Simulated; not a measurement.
Run report: AlH₂Cl₂, geometry relaxation

- system: AlH₂Cl₂, multiplicity 2
- method: UKS BHLYP/cc-pVDZ

The input holds or restrains some coordinates. It belongs to a series of runs on one base structure; here: pulled along the bonds that form and break, towards end B. Figures and captions count atoms from 1; the log counts them from 0 in places.

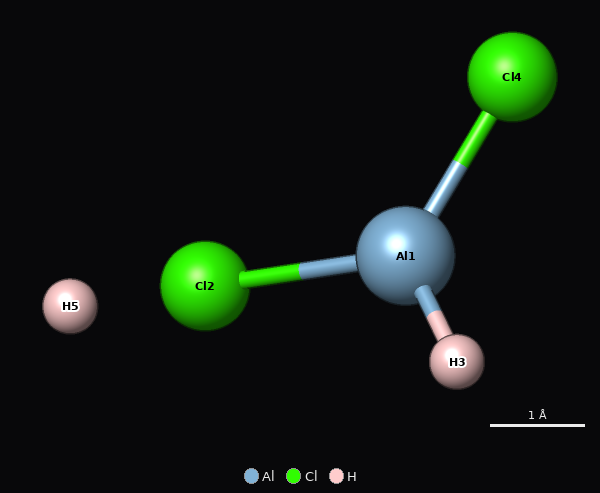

*The structure as given in the input (ball-and-stick view, seen at an oblique angle; atoms are numbered from 1 in the order of the input). Sticks mark near contacts.*

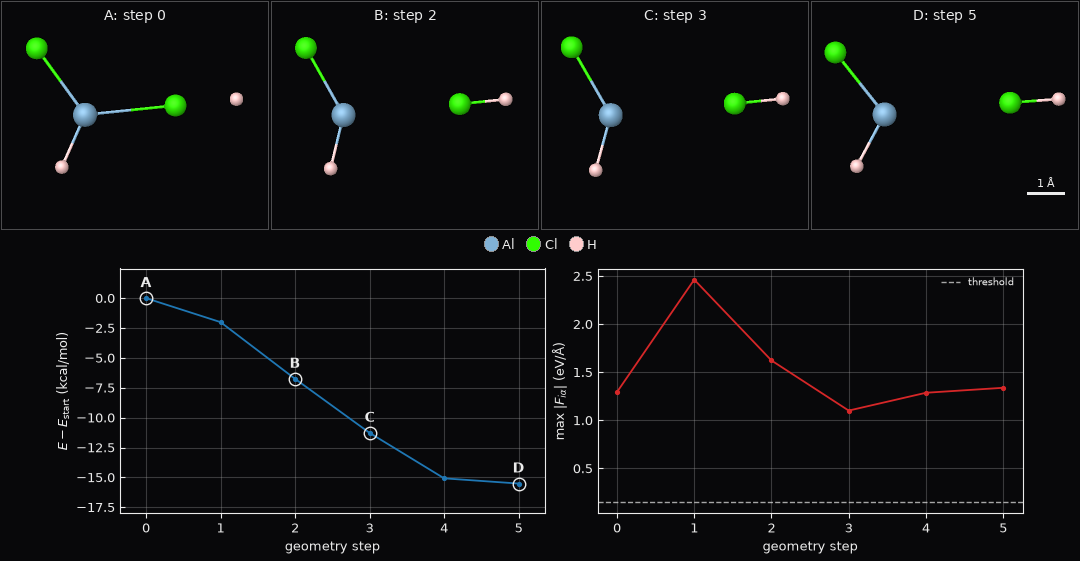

*Frames of the restrained relaxation (ball-and-stick view, seen on its broad side) above the curves, on which the letters mark them (the first geometry is step 0 here and step 1 in the log).*

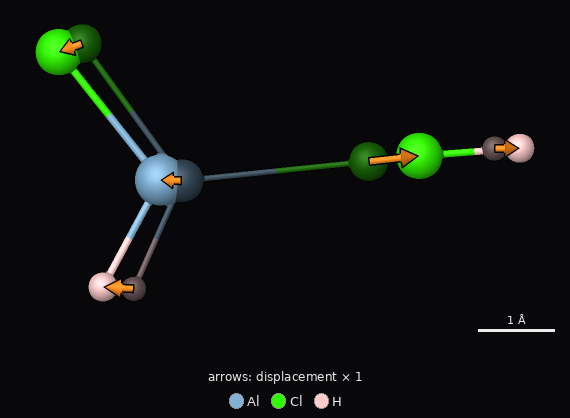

*Start (faint) and end (solid) with the displacements as orange arrows, at true length (ball-and-stick view, seen on its broad side). The two geometries are laid on each other by the best rigid fit.*

The largest move after the best rigid fit is that of Cl2, 0.67 Å. Largest moves by element: Cl 0.67 Å, H 0.41 Å, Al 0.28 Å. Among the contacts that change: Al1–Cl2 2.480 → 3.435 Å, Cl2–H5 1.670 → 1.331 Å, Al1–Cl4 2.230 → 2.150 Å, Al1–H3 1.560 → 1.602 Å. Bonds break: Al1–Cl2 (2.48 → 3.44 Å). Among the angles that change: H3–Al1–Cl4 120.0° → 113.3°. After 5 geometry steps the energy has fallen by 15.5 kcal/mol. Largest force component: 1.3 eV/Å at the start, 1.3 eV/Å at the end. (Atoms are counted from 1 in the order of the input.)

The input that produced these results follows, with the program's output.

Input file:
```yaml
crystal:
  periodic: [false, false, false]
  atoms:
    - { symbol: Al, position_ang: [0.0, 0.0, 0.0] }
    - { symbol: Cl, position_ang: [0.0, 0.0, 2.48] }
    - { symbol: H, position_ang: [1.351, 0.0, -0.78] }
    - { symbol: Cl, position_ang: [-1.9312, 0.0, -1.115] }
    - { symbol: H, position_ang: [0.0, 0.0, 4.15] }
magnetization:
  spin_polarized: true
  initial_magnetization: 1
basis:
  gaussian: { orbitals: cc-pVDZ }
hamiltonian:
  xc: { name: BHLYP }
relax:
  f_tol: 0.15
  max_steps: 25
  restrain:
    - { distance: [1, 4], at: 1.37, k: 30.0 }
    - { distance: [0, 1], at: 3.43, k: 30.0 }
```

Launched with:
```bash
dft run input.yaml --threads 2 --pin off --max-ram 3072MiB --backend cpu --events-out ev --progress --plain --runs-dir out
```

Output:
```
The last accepted step is kept in [file] (removed where the run ends without a failure and the disk answers)
Engine: dft, aarch64-unknown-linux-gnu
Functional definition: BHLYP
  parameter a = 0.5
  exchange = (1 - a)*b88_x + a*exact_x
  correlation = lyp_c
721 factors; integrals over basis functions are off by at most 4.2e-4 eV
mean field evaluation 1: about -31673.7373 eV, gradient 1.1e1 eV
mean field evaluation 2: about -31674.2666 eV, gradient 9.2e0 eV
mean field evaluation 4: about -31674.8095 eV, gradient 6.9e-1 eV
mean field evaluation 8: about -31674.8483 eV, gradient 4.0e-2 eV
mean field evaluation 16: about -31674.8483 eV, gradient 4.6e-5 eV
mean field -31674.84832309 eV, -1164.0292058901 hartree, gradient 4.5e-5 eV, S^2 0.774376; 0 other end points of the search recorded, 0 dependent functions left out
the calculation of the forces begins
reference -31674.84850779 eV, -1164.0292126780 hartree; 25, 24 occupied and 39, 40 virtual orbitals, 721 factors
relax step   1: F+E_penalty+E_count = -31674.84832309 eV  Δ(F+E_penalty+E_count) = +0.000e0 eV  max|allowed force component| = 1.294e0 eV/Å  E_restraint = 14.88750000 eV  max|allowed force component, restraints' pulls added| = 3.621e1 eV/Å  Δτ_max = 0.0000 Å  (32 SCF iters, accepted)
  distance Cl 1 - H 4 = 1.6700 Å
  distance Al 0 - Cl 1 = 2.4800 Å
these checks for a lower state are left out or cut short: starts, cluster_reference, orbital_swaps, neighbouring_geometries, increment
721 factors; integrals over basis functions are off by at most 9.9e-4 eV
mean field -31674.93529590 eV, -1164.0324020820 hartree, gradient 1.3e-5 eV, S^2 0.761835; 0 other end points of the search recorded, 0 dependent functions left out
the calculation of the forces begins
reference -31674.93546399 eV, -1164.0324082593 hartree; 25, 24 occupied and 39, 40 virtual orbitals, 721 factors
relax step   2: F+E_penalty+E_count = -31674.93529590 eV  Δ(F+E_penalty+E_count) = -8.697e-2 eV  max|allowed force component| = 2.463e0 eV/Å  E_restraint = 5.22500937 eV  max|allowed force component, restraints' pulls added| = 2.281e1 eV/Å  Δτ_max = 0.1949 Å  (37 SCF iters, accepted)
  distance Cl 1 - H 4 = 1.4660 Å
  distance Al 0 - Cl 1 = 2.8477 Å
these checks for a lower state are left out or cut short: starts, cluster_reference, orbital_swaps, neighbouring_geometries, increment
723 factors; integrals over basis functions are off by at most 3.6e-4 eV
mean field evaluation 32: about -31675.1412 eV, gradient 3.5e-3 eV
mean field -31675.14117020 eV, -1164.0399678231 hartree, gradient 2.2e-5 eV, S^2 0.753554; 0 other end points of the search recorded, 0 dependent functions left out
the calculation of the forces begins
reference -31675.14134010 eV, -1164.0399740669 hartree; 25, 24 occupied and 39, 40 virtual orbitals, 723 factors
relax step   3: F+E_penalty+E_count = -31675.14117020 eV  Δ(F+E_penalty+E_count) = -2.059e-1 eV  max|allowed force component| = 1.623e0 eV/Å  E_restraint = 1.09143077 eV  max|allowed force component, restraints' pulls added| = 5.793e0 eV/Å  Δτ_max = 0.1948 Å  (33 SCF iters, accepted)
  distance Cl 1 - H 4 = 1.2620 Å
  distance Al 0 - Cl 1 = 3.1828 Å
these checks for a lower state are left out or cut short: starts, cluster_reference, orbital_swaps, neighbouring_geometries, increment
723 factors; integrals over basis functions are off by at most 4.9e-4 eV
mean field -31675.33732458 eV, -1164.0471763635 hartree, gradient 2.2e-5 eV, S^2 0.754054; 0 other end points of the search recorded, 0 dependent functions left out
the calculation of the forces begins
reference -31675.33749676 eV, -1164.0471826909 hartree; 25, 24 occupied and 39, 40 virtual orbitals, 723 factors
relax step   4: F+E_penalty+E_count = -31675.33732458 eV  Δ(F+E_penalty+E_count) = -1.962e-1 eV  max|allowed force component| = 1.101e0 eV/Å  E_restraint = 0.05467154 eV  max|allowed force component, restraints' pulls added| = 8.163e-1 eV/Å  Δτ_max = 0.1945 Å  (34 SCF iters, accepted)
  distance Cl 1 - H 4 = 1.3228 Å
  distance Al 0 - Cl 1 = 3.3923 Å
these checks for a lower state are left out or cut short: starts, cluster_reference, orbital_swaps, neighbouring_geometries, increment
723 factors; integrals over basis functions are off by at most 5.1e-4 eV
mean field -31675.50231959 eV, -1164.0532398184 hartree, gradient 2.2e-5 eV, S^2 0.754954; 0 other end points of the search recorded, 0 dependent functions left out
the calculation of the forces begins
reference -31675.50249204 eV, -1164.0532461556 hartree; 25, 24 occupied and 39, 40 virtual orbitals, 723 factors
relax step   5: F+E_penalty+E_count = -31675.50231959 eV  Δ(F+E_penalty+E_count) = -1.650e-1 eV  max|allowed force component| = 1.287e0 eV/Å  E_restraint = 0.02520763 eV  max|allowed force component, restraints' pulls added| = 2.204e-1 eV/Å  Δτ_max = 0.1962 Å  (33 SCF iters, accepted)
  distance Cl 1 - H 4 = 1.3291 Å
  distance Al 0 - Cl 1 = 3.4279 Å
these checks for a lower state are left out or cut short: starts, cluster_reference, orbital_swaps, neighbouring_geometries, increment
723 factors; integrals over basis functions are off by at most 5.0e-4 eV
mean field -31675.52123943 eV, -1164.0539351096 hartree, gradient 2.1e-5 eV, S^2 0.754983; 0 other end points of the search recorded, 0 dependent functions left out
the calculation of the forces begins
reference -31675.52141224 eV, -1164.0539414603 hartree; 25, 24 occupied and 39, 40 virtual orbitals, 723 factors
relax step   6: F+E_penalty+E_count = -31675.52123943 eV  Δ(F+E_penalty+E_count) = -1.892e-2 eV  max|allowed force component| = 1.338e0 eV/Å  E_restraint = 0.02334188 eV  max|allowed force component, restraints' pulls added| = 7.471e-2 eV/Å  Δτ_max = 0.1221 Å  (32 SCF iters, accepted)
  distance Cl 1 - H 4 = 1.3309 Å
  distance Al 0 - Cl 1 = 3.4351 Å
723 factors; integrals over basis functions are off by at most 5.0e-4 eV
mean field evaluation 64: about -31675.4806 eV, gradient 9.8e-1 eV
mean field -31675.52123943 eV, -1164.0539351096 hartree, gradient 2.1e-5 eV, S^2 0.754983; 1 other end points of the search recorded, 0 dependent functions left out
the calculation of the forces begins
reference -31675.52141224 eV, -1164.0539414603 hartree; 25, 24 occupied and 39, 40 virtual orbitals, 723 factors
Total energy: -31675.52141224 eV, -1164.0539414603 hartree
Atom 0 at    -0.037082    -0.000008    -0.281710 Å, force     0.015900     0.000029    -0.226715 eV/Å
Atom 1 at    -0.007837     0.000097     3.153232 Å, force     0.030071    -0.000181     1.338488 eV/Å
Atom 2 at     1.287625    -0.000009    -1.182123 Å, force     0.008430    -0.000012     0.047057 eV/Å
Atom 3 at    -1.849043    -0.000007    -1.438077 Å, force    -0.028047    -0.000008     0.013687 eV/Å
Atom 4 at     0.026137    -0.000073     4.483677 Å, force    -0.026353     0.000171    -1.172517 eV/Å
Dipole moment:     0.304118    -0.000046     0.634692 e Å
```

Trajectory as extended XYZ (Å, eV, eV/Å), 6 frames, from step=1 to step=6:
```
5
Properties=species:S:1:pos:R:3:forces:R:3 step=1 energy=-31674.84832
Al    0.0000    0.0000    0.0000   -1.2820   0.0000   0.5763
Cl    0.0000    0.0000    2.4800   -0.0911   0.0000  -1.2938
H     1.3510    0.0000   -0.7800    0.0785   0.0000  -0.0659
Cl   -1.9312    0.0000   -1.1150    1.2643   0.0000   0.7675
H     0.0000    0.0000    4.1500    0.0303   0.0000   0.0160
5
Properties=species:S:1:pos:R:3:forces:R:3 step=2 energy=-31674.93530
Al   -0.0116    0.0000   -0.1728   -1.1081   0.0000   0.9803
Cl   -0.0013    0.0000    2.6749   -0.0466   0.0000   2.4632
H     1.3631    0.0000   -0.7904    1.0173   0.0000  -0.9243
Cl   -1.9310    0.0000   -1.1175    0.1046   0.0000  -0.2886
H     0.0005    0.0000    4.1409    0.0328   0.0000  -2.2306
5
Properties=species:S:1:pos:R:3:forces:R:3 step=3 energy=-31675.14117
Al   -0.0255    0.0000   -0.3131   -0.5236   0.0000   1.6225
Cl    0.0009    0.0000    2.8697   -0.0234   0.0000  -0.7845
H     1.3873    0.0000   -0.8160    1.2296   0.0000  -1.1802
Cl   -1.9438    0.0000   -1.1373   -0.7083   0.0000  -0.8660
H     0.0009    0.0000    4.1316    0.0257   0.0000   1.2082
5
Properties=species:S:1:pos:R:3:forces:R:3 step=4 energy=-31675.33733
Al   -0.0290    0.0000   -0.3888   -0.3229   0.0000   1.1014
Cl    0.0028    0.0000    3.0033   -0.0139   0.0000   1.1008
H     1.4172    0.0000   -0.9552    0.4123   0.0000  -0.7927
Cl   -1.9752    0.0000   -1.2505   -0.0902   0.0000  -0.5175
H     0.0040    0.0000    4.3262    0.0147   0.0000  -0.8920
5
Properties=species:S:1:pos:R:3:forces:R:3 step=5 energy=-31675.50232
Al   -0.0181    0.0000   -0.3227    0.1015   0.0000   0.0340
Cl   -0.0176    0.0000    3.1052    0.0170   0.0000   1.2868
H     1.3692    0.0000   -1.1455   -0.2204   0.0000  -0.0971
Cl   -1.9163    0.0000   -1.3361    0.1161   0.0000  -0.1117
H     0.0026    0.0000    4.4341   -0.0141   0.0000  -1.1120
5
Properties=species:S:1:pos:R:3:forces:R:3 step=6 energy=-31675.52124
Al   -0.0371    0.0000   -0.2817    0.0159   0.0000  -0.2267
Cl   -0.0078    0.0001    3.1532    0.0301  -0.0002   1.3385
H     1.2876    0.0000   -1.1821    0.0084   0.0000   0.0471
Cl   -1.8490    0.0000   -1.4381   -0.0280   0.0000   0.0137
H     0.0261   -0.0001    4.4837   -0.0264   0.0002  -1.1725
```

Summary:

- outcome: converged under the restraints of the input
- total energy: −31675.5214 eV
- mean-field energy: −31675.5214 eV
- ⟨S²⟩: 0.755
- largest force (length of the vector) at the end, held atoms and coordinates included: 1.339 eV/Å
- hardware: 2 threads of Arm Neoverse V1, 24 GiB of memory available, shared host
- wall time: 13 s (CPU time 25 s)
- peak memory: 0.17 GiB
